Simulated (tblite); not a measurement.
# Frequency calculation, with input and output: C$_{4}$H$_{8}$Cl$_{2}$OSi

- system: C$_{4}$H$_{8}$Cl$_{2}$OSi, SMILES O=C(CCCl)[SiH2]CCl
- method: GFN2-xTB harmonic vibrations, gas phase (tblite 0.8.0)

It belongs to a series of runs on one base structure; here: H on C replaced by CH2Cl.

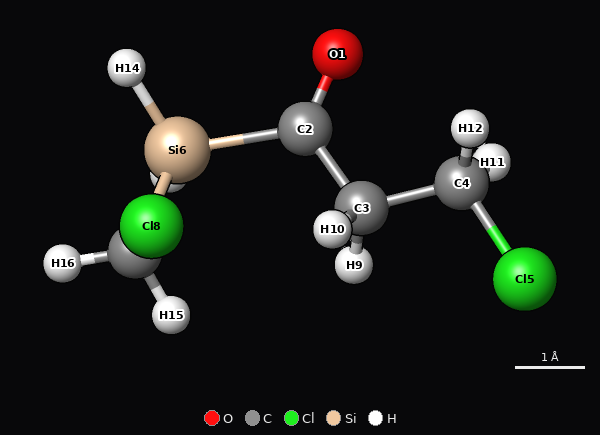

The structure as given in the input (ball-and-stick view, seen at a tilt; atoms are numbered from 1 in the order of the input). Bond lengths as drawn: C–C 1.51 to 1.52 Å, C–Cl 1.78 to 1.79 Å, C–H 1.09 Å, C–O 1.21 Å, C–Si 1.91 to 1.93 Å and H–Si 1.46 to 1.47 Å.

**Input file**
```
{"job": {"kind": "ir", "xc": "GFN2-xTB", "basis": "xTB"}, "charge": 0, "multiplicity": 1}
O      1.148870     1.914509     0.125246
C      0.452870     0.944628    -0.062734
C      0.972221    -0.468127     0.074350
C      2.448986    -0.509530     0.423271
Cl     3.010466    -2.197603     0.551601
Si    -1.384986     1.191183    -0.605349
C     -2.395516    -0.371866    -0.158052
Cl    -2.294558    -0.636079     1.611823
H      0.783435    -0.989643    -0.867654
H      0.381903    -0.967554     0.846855
H      3.047281    -0.024989    -0.348184
H      2.637598    -0.029117     1.382834
H     -1.403713     1.348117    -2.062929
H     -1.922161     2.347879     0.100645
H     -2.039654    -1.284929    -0.630195
H     -3.450641    -0.257936    -0.392939
```

The first line tells a small driver script what to run in tblite; the rest is the geometry in Å.

Command:
```bash
OMP_NUM_THREADS=1 python <driver script> task.json out
```

**What the program printed**
```
mode    cm-1     km/mol
  1      23.6      1.16
  2      46.1      1.82
  3      68.1      5.89
  4      82.5      1.94
  5      93.9      2.07
  6     128.6      1.53
  7     187.9      9.31
  8     248.8      1.00
  9     306.3      9.03
 10     359.4      8.27
 11     388.7     11.06
 12     486.2     36.92
 13     566.0     13.62
 14     628.0     49.92
 15     687.9     60.00
 16     697.2     40.09
 17     740.3    222.81
 18     748.5    114.45
 19     758.9    118.88
 20     766.2     23.28
 21     817.0      9.31
 22     949.9      0.48
 23     999.1     13.00
 24    1082.1      4.41
 25    1085.2      7.09
 26    1089.8      6.44
 27    1184.7      0.64
 28    1219.8      2.46
 29    1227.3      3.21
 30    1288.1     93.90
 31    1421.1     18.24
 32    1436.2      1.10
 33    1443.9      1.15
 34    1727.7    224.70
 35    2245.6    278.36
 36    2322.4    193.00
 37    2957.4      3.54
 38    2971.6      1.91
 39    2991.1      3.17
 40    2993.1      5.35
 41    2996.2      1.81
 42    3004.9      3.65
```

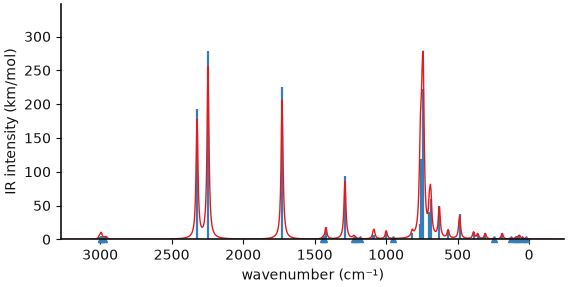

Harmonic infrared spectrum, unscaled: sticks (degenerate modes added up, dark ones marked on the axis) with a Lorentzian envelope of 16 cm⁻¹ full width, scaled to the tallest stick. 42 modes from 24 to 3005 cm⁻¹, none imaginary. The strongest line is at 2246 cm⁻¹ (278 km/mol).

**Key numbers**

```csv
quantity,value
outcome,converged
total energy,−748.4594 eV
zero-point energy,67.8580 kcal/mol
hardware,"1 CPU thread, shared host"
wall time,0.76 s
peak memory,0.18 GiB
```

Hardware: one thread of Arm Neoverse V1. The machine was shared with other jobs.
